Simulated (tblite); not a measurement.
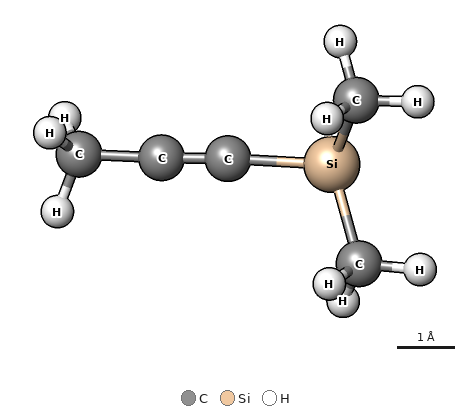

Fig. 1: The input geometry (ball-and-stick view, seen at a tilt). Bond lengths as drawn: C–C 1.19 to 1.48 Å, C–H 1.08 to 1.11 Å and C–Si 1.86 to 1.92 Å.

# Run report: C₅H₉Si (charge +1), geometry relaxation (part 1 of 3)

System: C₅H₉Si, charge +1.
Method: GFN2-xTB geometry optimisation, gas phase (tblite 0.8.0).

## The input
```
{"job": {"kind": "relax", "xc": "GFN2-xTB", "basis": "xTB"}, "charge": 1, "multiplicity": 1}
C      3.694500    -0.023700    -0.157400
C      2.216700    -0.009400    -0.115000
C      1.026000    -0.025300    -0.038800
Si    -0.834000     0.016000     0.013800
C     -1.380300    -0.821200     1.647300
C     -1.425900     1.785600    -0.022100
H      4.058800     0.947400    -0.548800
H      4.060300    -0.807500    -0.808300
H      4.125800    -0.183000     0.844500
H     -1.036100    -1.862500     1.688800
H     -2.482900    -0.824400     1.709800
H     -0.979000    -0.289200     2.507900
H     -1.084700     2.288600    -0.916800
H     -1.014000     2.350800     0.836400
H     -2.522600     1.855100     0.017300
```

The first line tells a small driver script what to run in tblite; the rest is the geometry in Å.

Run on 1 CPU thread, shared host.

Command:
```bash
OMP_NUM_THREADS=1 python <driver script> task.json out
```

## What the program printed
```
step      E/eV     max force
  0    -449.06702    3.801
  1    -449.07564    6.409
  2    -449.38398    1.860
  3    -449.51447    1.757
  4    -449.59438    1.362
  5    -449.63199    0.481
  6    -449.64899    0.498
  7    -449.67876    0.587
  8    -449.70214    0.555
  9    -449.73205    0.415
 10    -449.76001    0.402
 11    -449.78660    0.638
 12    -449.80591    0.545
 13    -449.81915    0.294
 14    -449.82967    0.255
 15    -449.83981    0.427
 16    -449.85000    0.512
 17    -449.85939    0.440
 18    -449.86685    0.260
 19    -449.87281    0.203
 20    -449.87847    0.203
 21    -449.88421    0.176
 22    -449.88904    0.211
 23    -449.89295    0.217
 24    -449.89713    0.211
 25    -449.90331    0.222
 26    -449.91236    0.264
 27    -449.92289    0.359
 28    -449.93324    0.364
 29    -449.94039    0.585
 30    -449.94557    0.161
 31    -449.94814    0.097
 32    -449.95006    0.108
 33    -449.95112    0.107
 34    -449.95307    0.098
 35    -449.95446    0.068
 36    -449.95527    0.054
 37    -449.95578    0.047
 38    -449.95630    0.043
 39    -449.95674    0.032
 40    -449.95694    0.018
 41    -449.95699    0.013
 42    -449.95701    0.012
 43    -449.95702    0.006
```

## Trajectory as extended XYZ (Å, eV, eV/Å), 44 frames, from step=0 to step=43
```
15
Properties=species:S:1:pos:R:3:forces:R:3 step=0 energy=-449.06702
C     3.6945   -0.0237   -0.1574   -1.0330   0.7350   0.3060
C     2.2167   -0.0094   -0.1150    3.7870  -0.2310  -0.2240
C     1.0260   -0.0253   -0.0388   -2.9130  -0.3010  -0.5110
Si   -0.8340    0.0160    0.0138    1.9330   0.5560   2.4410
C    -1.3803   -0.8212    1.6473   -0.6850  -0.7060  -0.9200
C    -1.4259    1.7856   -0.0221   -0.6410   0.4530  -0.2530
H     4.0588    0.9474   -0.5488   -0.2650  -0.4710   0.2370
H     4.0603   -0.8075   -0.8083   -0.1670  -0.1780  -0.1270
H     4.1258   -0.1830    0.8445   -0.3530   0.0870  -0.3350
H    -1.0361   -1.8625    1.6888   -0.1450   0.2400   0.1600
H    -2.4829   -0.8244    1.7098    0.4380  -0.0780   0.1900
H    -0.9790   -0.2892    2.5079    0.0030   0.0210  -0.3020
H    -1.0847    2.2886   -0.9168   -0.0490   0.2920  -0.2220
H    -1.0140    2.3508    0.8364   -0.2030  -0.5470  -0.4290
H    -2.5226    1.8551    0.0173    0.2940   0.1280  -0.0110
15
Properties=species:S:1:pos:R:3:forces:R:3 step=1 energy=-449.07564
C     3.6797   -0.0132   -0.1530    0.6780   0.0310  -0.0530
C     2.2708   -0.0127   -0.1182   -6.0090  -0.2680   0.2490
C     0.9844   -0.0296   -0.0461    6.3450  -0.2090  -0.8780
Si   -0.8064    0.0239    0.0486    0.4220   0.8390   1.9000
C    -1.3901   -0.8313    1.6342   -0.1630  -0.2370  -0.1880
C    -1.4350    1.7920   -0.0258   -0.1340   0.1090  -0.2830
H     4.0550    0.9406   -0.5454   -0.1000  -0.1120   0.1020
H     4.0579   -0.8101   -0.8101   -0.2200   0.1130   0.1040
H     4.1207   -0.1818    0.8397   -0.2350   0.0740  -0.1570
H    -1.0382   -1.8591    1.6911   -0.0950  -0.0420   0.1150
H    -2.4766   -0.8255    1.7125    0.0170  -0.0990   0.1320
H    -0.9790   -0.2889    2.5036   -0.1740  -0.2040  -0.5570
H    -1.0854    2.2928   -0.9199   -0.0830   0.2250  -0.1790
H    -1.0169    2.3430    0.8303   -0.1780  -0.3470  -0.2900
H    -2.5184    1.8569    0.0171   -0.0710   0.1270  -0.0190
15
Properties=species:S:1:pos:R:3:forces:R:3 step=2 energy=-449.38398
C     3.6790   -0.0088   -0.1517    0.0260  -0.2750  -0.1630
C     2.2462   -0.0160   -0.1176   -1.0900  -0.1550   0.0390
C     1.0165   -0.0329   -0.0557    1.6520  -0.2250  -0.5670
Si   -0.7922    0.0335    0.0771    0.7930   0.9000   1.4220
C    -1.3953   -0.8371    1.6275    0.0710  -0.0650   0.1440
C    -1.4397    1.7954   -0.0294    0.1200  -0.0620  -0.2860
H     4.0527    0.9371   -0.5432   -0.0920   0.0570   0.0400
H     4.0553   -0.8102   -0.8101   -0.2790   0.2060   0.1660
H     4.1169   -0.1807    0.8366   -0.2350   0.0730  -0.0560
H    -1.0397   -1.8581    1.6929   -0.0590  -0.2100   0.0960
H    -2.4740   -0.8267    1.7146   -0.2080  -0.1060   0.0970
H    -0.9803   -0.2904    2.4976   -0.2180  -0.2680  -0.5450
H    -1.0863    2.2961   -0.9226   -0.0910   0.1980  -0.1750
H    -1.0194    2.3372    0.8256   -0.1450  -0.1820  -0.1820
H    -2.5172    1.8586    0.0169   -0.2450   0.1140  -0.0300
15
Properties=species:S:1:pos:R:3:forces:R:3 step=3 energy=-449.51447
C     3.6735   -0.0098   -0.1532    0.0400  -0.2160  -0.1350
C     2.2409   -0.0213   -0.1179    1.7540  -0.0640  -0.0780
C     1.0402   -0.0400   -0.0725   -1.2790  -0.2080  -0.3080
Si   -0.7614    0.0578    0.1266    0.6510   0.7670   0.7370
C    -1.3985   -0.8435    1.6243    0.0230  -0.0980   0.2740
C    -1.4415    1.7973   -0.0376    0.0920  -0.0810  -0.1910
H     4.0488    0.9350   -0.5407   -0.0990   0.1060   0.0030
H     4.0478   -0.8068   -0.8072   -0.1970   0.0780   0.0530
H     4.1092   -0.1784    0.8329   -0.2000   0.0450   0.0390
H    -1.0421   -1.8611    1.6962   -0.0330  -0.2970   0.0590
H    -2.4756   -0.8296    1.7181   -0.2470  -0.1010   0.0260
H    -0.9852   -0.2963    2.4831   -0.1440  -0.1890  -0.1740
H    -1.0887    2.3027   -0.9281   -0.0820   0.1470  -0.1820
H    -1.0242    2.3292    0.8184   -0.1040   0.0660  -0.0570
H    -2.5207    1.8621    0.0162   -0.1750   0.0460  -0.0650
15
Properties=species:S:1:pos:R:3:forces:R:3 step=4 energy=-449.59438
C     3.6731   -0.0118   -0.1557    0.1750  -0.0890  -0.0730
C     2.2514   -0.0265   -0.1189    1.3600  -0.0230  -0.0630
C     1.0499   -0.0487   -0.0908   -1.0610  -0.1560  -0.2100
Si   -0.7299    0.0875    0.1762    0.2740   0.4750   0.2050
C    -1.4023   -0.8512    1.6246   -0.0300  -0.1240   0.2350
C    -1.4432    1.7984   -0.0465    0.0360   0.0300  -0.0790
H     4.0442    0.9343   -0.5384   -0.0470   0.1620  -0.0440
H     4.0397   -0.8041   -0.8050   -0.0360  -0.1060  -0.1030
H     4.1002   -0.1761    0.8305   -0.0970   0.0060   0.1520
H    -1.0445   -1.8674    1.6996   -0.0270  -0.3070   0.0160
H    -2.4795   -0.8334    1.7212   -0.2280  -0.0960  -0.0380
H    -0.9907   -0.3031    2.4708   -0.0670  -0.1060   0.2390
H    -1.0917    2.3100   -0.9352   -0.0810   0.0740  -0.1510
H    -1.0294    2.3241    0.8119   -0.0920   0.2850   0.0130
H    -2.5247    1.8653    0.0145   -0.0810  -0.0240  -0.0990
15
Properties=species:S:1:pos:R:3:forces:R:3 step=5 energy=-449.63199
C     3.6780   -0.0137   -0.1583    0.2520   0.0050  -0.0220
C     2.2648   -0.0307   -0.1199    0.1740  -0.0130  -0.0480
C     1.0545   -0.0571   -0.1077   -0.0640  -0.0950  -0.1500
Si   -0.7060    0.1149    0.2130   -0.0160   0.1020  -0.0270
C    -1.4060   -0.8591    1.6280   -0.0160  -0.0660   0.1330
C    -1.4443    1.8007   -0.0536   -0.0130   0.1880   0.0310
H     4.0405    0.9367   -0.5378    0.0120   0.1510  -0.0620
H     4.0344   -0.8051   -0.8062    0.0990  -0.1940  -0.1780
H     4.0928   -0.1746    0.8319    0.0000  -0.0180   0.1780
H    -1.0468   -1.8769    1.7021   -0.0470  -0.2200  -0.0210
H    -2.4857   -0.8377    1.7224   -0.1340  -0.0930  -0.0790
H    -0.9953   -0.3092    2.4683   -0.0550  -0.1040   0.4660
H    -1.0953    2.3160   -0.9427   -0.0800   0.0160  -0.1100
H    -1.0348    2.3264    0.8077   -0.1120   0.4150   0.0060
H    -2.5282    1.8668    0.0114    0.0010  -0.0730  -0.1190
15
Properties=species:S:1:pos:R:3:forces:R:3 step=6 energy=-449.64899
C     3.6844   -0.0146   -0.1598    0.1840   0.0130  -0.0130
C     2.2713   -0.0327   -0.1212   -0.2150  -0.0130  -0.0550
C     1.0575   -0.0623   -0.1176    0.2770  -0.0570  -0.1040
Si   -0.6962    0.1281    0.2285   -0.0900  -0.0680  -0.0570
C    -1.4076   -0.8633    1.6317    0.0060  -0.0220   0.1070
C    -1.4449    1.8050   -0.0560   -0.0090   0.2190   0.0810
H     4.0392    0.9403   -0.5385    0.0410   0.0910  -0.0500
H     4.0338   -0.8087   -0.8096    0.1410  -0.1520  -0.1430
H     4.0897   -0.1742    0.8355    0.0390  -0.0200   0.1210
H    -1.0486   -1.8846    1.7028   -0.0730  -0.1070  -0.0380
H    -2.4906   -0.8412    1.7216   -0.0290  -0.0880  -0.0910
H    -0.9983   -0.3138    2.4750   -0.0890  -0.1560   0.4650
H    -1.0982    2.3188   -0.9477   -0.0750  -0.0040  -0.0830
H    -1.0391    2.3344    0.8058   -0.1300   0.4460  -0.0210
H    -2.5298    1.8662    0.0081    0.0230  -0.0820  -0.1180
15
Properties=species:S:1:pos:R:3:forces:R:3 step=7 energy=-449.67876
C     3.6994   -0.0169   -0.1633   -0.0160   0.0080  -0.0040
C     2.2825   -0.0364   -0.1251   -0.5810  -0.0220  -0.0820
C     1.0644   -0.0726   -0.1367    0.5470   0.0230   0.0090
Si   -0.6816    0.1488    0.2528   -0.0980  -0.2660  -0.0450
C    -1.4094   -0.8704    1.6422    0.0430   0.0530   0.0670
C    -1.4453    1.8176   -0.0579    0.0240   0.1670   0.1320
H     4.0382    0.9489   -0.5413    0.0820  -0.0850  -0.0010
H     4.0365   -0.8182   -0.8187    0.1830   0.0100  -0.0070
H     4.0856   -0.1741    0.8447    0.0840  -0.0120  -0.0680
H    -1.0537   -1.9006    1.7028   -0.1130   0.1240  -0.0590
H    -2.4998   -0.8495    1.7176    0.1780  -0.0690  -0.0960
H    -1.0065   -0.3267    2.4986   -0.1680  -0.2700   0.3540
H    -1.1052    2.3235   -0.9585   -0.0600  -0.0330  -0.0200
H    -1.0500    2.3608    0.8022   -0.1580   0.4520  -0.0820
H    -2.5324    1.8629   -0.0009    0.0530  -0.0790  -0.0980
15
Properties=species:S:1:pos:R:3:forces:R:3 step=8 energy=-449.70214
C     3.7109   -0.0191   -0.1662   -0.1840  -0.0060  -0.0070
C     2.2891   -0.0391   -0.1301   -0.5450  -0.0340  -0.0980
C     1.0702   -0.0798   -0.1498    0.4650   0.0750   0.0920
Si   -0.6738    0.1589    0.2660   -0.0430  -0.2630   0.0220
C    -1.4094   -0.8744    1.6529    0.0630   0.0880   0.0240
C    -1.4445    1.8301   -0.0563    0.0530   0.0560   0.1220
H     4.0393    0.9546   -0.5437    0.1000  -0.2210   0.0400
H     4.0426   -0.8255   -0.8260    0.1820   0.1520   0.1140
H     4.0844   -0.1745    0.8511    0.0940  -0.0030  -0.2240
H    -1.0597   -1.9111    1.7014   -0.1130   0.2510  -0.0600
H    -2.5042   -0.8572    1.7122    0.2780  -0.0410  -0.0800
H    -1.0159   -0.3417    2.5254   -0.2130  -0.3310   0.2120
H    -1.1118    2.3260   -0.9670   -0.0400  -0.0540   0.0370
H    -1.0613    2.3916    0.7986   -0.1690   0.3960  -0.1290
H    -2.5335    1.8585   -0.0098    0.0730  -0.0650  -0.0660
15
Properties=species:S:1:pos:R:3:forces:R:3 step=9 energy=-449.73205
C     3.7217   -0.0222   -0.1701   -0.3120  -0.0280  -0.0220
C     2.2947   -0.0428   -0.1388   -0.2480  -0.0450  -0.0980
C     1.0776   -0.0869   -0.1627    0.1030   0.1150   0.1700
Si   -0.6666    0.1656    0.2787    0.0550  -0.1080   0.1390
C    -1.4078   -0.8771    1.6676    0.0730   0.1020  -0.0290
C    -1.4420    1.8462   -0.0514    0.0680  -0.0940   0.0670
H     4.0430    0.9575   -0.5464    0.1070  -0.3210   0.0690
H     4.0547   -0.8319   -0.8332    0.1530   0.2790   0.2270
H     4.0854   -0.1752    0.8549    0.0840   0.0020  -0.3530
H    -1.0691   -1.9199    1.6982   -0.0670   0.3010  -0.0510
H    -2.5046   -0.8676    1.7034    0.2920   0.0090  -0.0490
H    -1.0318   -0.3672    2.5653   -0.2300  -0.3450   0.0220
H    -1.1208    2.3275   -0.9766   -0.0040  -0.0810   0.1050
H    -1.0787    2.4398    0.7921   -0.1690   0.2580  -0.1850
H    -2.5331    1.8513   -0.0225    0.0960  -0.0440  -0.0110
15
Properties=species:S:1:pos:R:3:forces:R:3 step=10 energy=-449.76001
C     3.7258   -0.0252   -0.1740   -0.3050  -0.0460  -0.0430
C     2.2973   -0.0469   -0.1485    0.1050  -0.0450  -0.0750
C     1.0832   -0.0910   -0.1708   -0.3190   0.1250   0.2110
Si   -0.6597    0.1694    0.2916    0.1190   0.1120   0.2250
C    -1.4049   -0.8777    1.6803    0.0730   0.0970  -0.0610
C    -1.4386    1.8591   -0.0455    0.0620  -0.1860   0.0100
H     4.0486    0.9542   -0.5476    0.0990  -0.2970   0.0560
H     4.0690   -0.8329   -0.8358    0.1140   0.2900   0.2420
H     4.0882   -0.1759    0.8520    0.0610  -0.0070  -0.3490
H    -1.0788   -1.9224    1.6942    0.0190   0.2260  -0.0470
H    -2.4997   -0.8767    1.6943    0.1850   0.0640  -0.0280
H    -1.0504   -0.3966    2.6031   -0.1980  -0.2890  -0.1060
H    -1.1289    2.3269   -0.9831    0.0450  -0.1050   0.1370
H    -1.0978    2.4891    0.7827   -0.1520   0.0950  -0.2160
H    -2.5306    1.8436   -0.0343    0.0950  -0.0340   0.0440
15
Properties=species:S:1:pos:R:3:forces:R:3 step=11 energy=-449.78660
C     3.7239   -0.0284   -0.1783   -0.1860  -0.0470  -0.0570
C     2.2977   -0.0518   -0.1589    0.3190  -0.0360  -0.0410
C     1.0858   -0.0924   -0.1745   -0.5850   0.1180   0.2260
Si   -0.6504    0.1758    0.3099    0.1150   0.3070   0.2450
C    -1.4013   -0.8766    1.6900    0.0550   0.0750  -0.0660
C    -1.4348    1.8679   -0.0399    0.0380  -0.1930  -0.0230
H     4.0557    0.9452   -0.5476    0.0800  -0.1540   0.0020
H     4.0846   -0.8284   -0.8337    0.0820   0.1730   0.1500
H     4.0918   -0.1768    0.8423    0.0340  -0.0300  -0.2110
H    -1.0872   -1.9202    1.6896    0.1240   0.0660  -0.0630
H    -2.4915   -0.8838    1.6854    0.0040   0.1140  -0.0290
H    -1.0716   -0.4296    2.6358   -0.1240  -0.1740  -0.1320
H    -1.1355    2.3244   -0.9864    0.1020  -0.1270   0.1160
H    -1.1187    2.5360    0.7693   -0.1170  -0.0500  -0.2040
H    -2.5262    1.8358   -0.0442    0.0580  -0.0430   0.0880
15
Properties=species:S:1:pos:R:3:forces:R:3 step=12 energy=-449.80591
C     3.7188   -0.0310   -0.1822   -0.0420  -0.0250  -0.0530
C     2.2966   -0.0564   -0.1667    0.2440  -0.0220  -0.0130
C     1.0843   -0.0911   -0.1737   -0.4880   0.1100   0.2170
Si   -0.6402    0.1871    0.3314    0.0400   0.3550   0.1970
C    -1.3982   -0.8749    1.6944    0.0090   0.0240  -0.0530
C    -1.4319    1.8707   -0.0368   -0.0010  -0.1220  -0.0290
H     4.0621    0.9354   -0.5473    0.0540   0.0130  -0.0590
H     4.0969   -0.8217   -0.8292    0.0700   0.0000   0.0070
H     4.0946   -0.1779    0.8309    0.0140  -0.0530  -0.0290
H    -1.0906   -1.9169    1.6852    0.1890  -0.0560  -0.0970
H    -2.4851   -0.8864    1.6788   -0.1240   0.1390  -0.0530
H    -1.0890   -0.4562    2.6547   -0.0440  -0.0540  -0.0490
H    -1.1379    2.3204   -0.9867    0.1430  -0.1410   0.0520
H    -1.1359    2.5665    0.7550   -0.0700  -0.0980  -0.1360
H    -2.5218    1.8297   -0.0492    0.0040  -0.0690   0.0990
15
Properties=species:S:1:pos:R:3:forces:R:3 step=13 energy=-449.81915
C     3.7146   -0.0330   -0.1859    0.0640  -0.0030  -0.0420
C     2.2951   -0.0604   -0.1721    0.0370  -0.0040   0.0090
C     1.0807   -0.0886   -0.1703   -0.1840   0.1080   0.2030
Si   -0.6308    0.2031    0.3541   -0.0470   0.2530   0.1320
C    -1.3965   -0.8740    1.6959   -0.0430  -0.0300  -0.0210
C    -1.4304    1.8707   -0.0358   -0.0500  -0.0120  -0.0240
H     4.0671    0.9287   -0.5481    0.0200   0.1090  -0.0930
H     4.1062   -0.8172   -0.8259    0.0600  -0.1230  -0.1000
H     4.0963   -0.1795    0.8223   -0.0060  -0.0630   0.0880
H    -1.0895   -1.9156    1.6803    0.1970  -0.0780  -0.1330
H    -2.4828   -0.8856    1.6735   -0.1460   0.1360  -0.0780
H    -1.1020   -0.4758    2.6658    0.0070   0.0200   0.0400
H    -1.1368    2.3153   -0.9865    0.1590  -0.1490  -0.0150
H    -1.1494    2.5847    0.7422   -0.0280  -0.0720  -0.0480
H    -2.5190    1.8244   -0.0507   -0.0390  -0.0920   0.0840
```

Cost: the GFN2-xTB geometry optimisation behind this (15 atoms in its input) needed 0.21 s of wall time on one thread of Arm Neoverse V2. The machine was shared with other jobs, which can slow a run.
